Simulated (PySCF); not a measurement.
**C$_{5}$H$_{13}$NOSi (SMILES CO[SiH2]NC1CCC1): density, localisation and related maps**

Input file:

```
{"job": {"kind": "nmr", "xc": "PBE0", "basis": "pcSseg-1"}, "charge": 0, "multiplicity": 1}
C      3.883113     0.243898     0.000083
O      2.578355     0.641471     0.258847
Si     1.266366    -0.308299     0.116385
N      0.099724     0.696579     0.858106
C     -1.317535     0.532667     0.769473
C     -1.848563    -0.909926     0.747824
C     -2.719812    -0.566212    -0.468721
C     -1.997491     0.781263    -0.600207
H      4.535504     1.109820     0.119467
H      3.983565    -0.143206    -1.017137
H      4.195693    -0.537645     0.697397
H      1.064928    -0.658992    -1.301446
H      1.431292    -1.556183     0.875288
H      0.368797     1.660903     0.989052
H     -1.789340     1.123596     1.562177
H     -1.066029    -1.625477     0.522387
H     -2.378218    -1.229251     1.642550
H     -2.620947    -1.235744    -1.319934
H     -3.775063    -0.463694    -0.223483
H     -2.632670     1.662286    -0.665525
H     -1.270589     0.799088    -1.408353
```

Launched as:

```sh
OMP_NUM_THREADS=1 python probes_run.py task.json out
```

Geometry: GFN2-xTB.

Theory: PBE0/pcSseg-1, SCF density, gas phase, non-relativistic (PySCF).

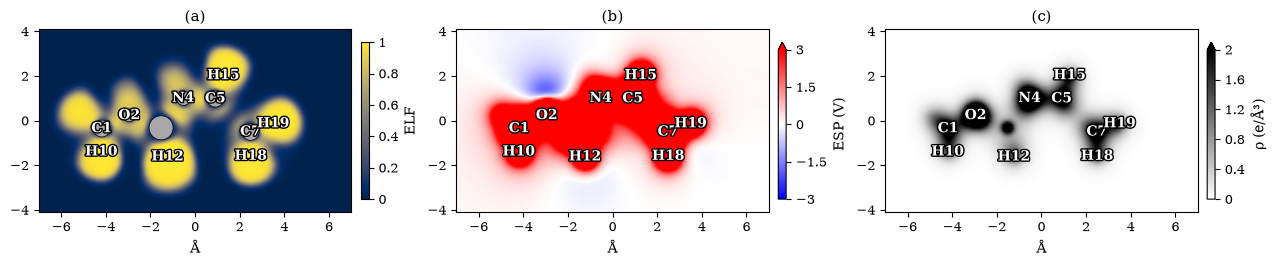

Figure 1. (a) electron localisation function; (b) molecular electrostatic potential; (c) electron density on the plane of atoms H18, C7 and H19. Grey discs cover the atomic cores in the ELF map.

> What do the fields say about this system?

Atoms in the plane: C, O, N and H.
C–O (1.39 Å): ρ at the midpoint is about 2.1 e/Å³, with its minimum of 1.8 e/Å³ about 0.5 Å from C; the ELF peaks at about 0.90 between the atoms (a shared but strongly polarised pair).
C–N (1.43 Å): ρ at the midpoint is about 2 e/Å³; the ELF peaks at about 0.95 between the atoms: localised, covalent bonding.
C–H (1.09 Å): ρ is about 2 e/Å³ halfway; the ELF climbs to about 1 towards the hydrogen, as it does in any bond to H (a covalent bond by its length).
The ELF also peaks beside O2, away from the bonds: lone-pair regions.
In this plane, outside the dense part of the molecule, the potential is most negative (−1.8 V) near O2.

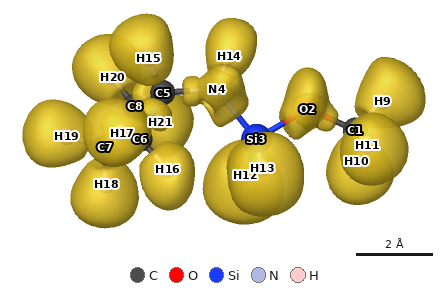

Figure 2. Isosurface of the electron localisation function at 0.75 (yellow), seen at a tilt. Core shells and regions of very low density are left out.

> Identify the bonds, lone pairs and shells in this picture.

The ELF exceeds this value in four regions between bonded C–C atoms (shared pairs), twelve regions around hydrogen nuclei, one region on O in which the atom's valence shell and bonds are merged and one joined region spread over several atoms (H, N), in which their bonds and any lone pairs are merged.

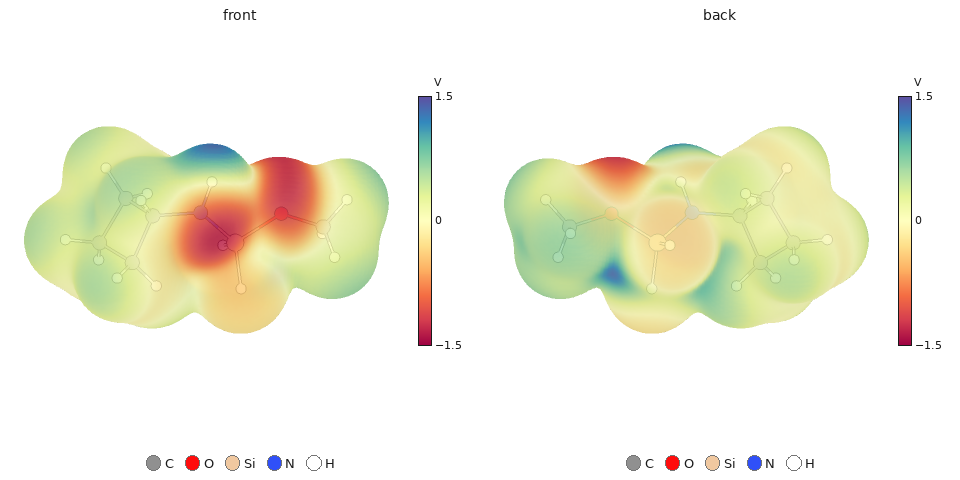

Figure 3. The molecular electrostatic potential painted on the density surface at 0.002 e/bohr³, seen from the front and from behind; the colour scale runs from red (negative) to blue (positive).

> Describe the electrostatic potential map.

The most negative region (about −1.3 V, or −30 kcal/mol for a unit charge) lies over O2 and N4, the most positive (about +1.3 V, or +30 kcal/mol for a unit charge) over Si3 and H14.

Run time: the PBE0/pcSseg-1 NMR shielding run behind this (21 atoms in its input) needed 80 s of wall time on one thread of Arm Neoverse N1, with a peak memory of 1 GiB. The host was shared, so the time is rough.
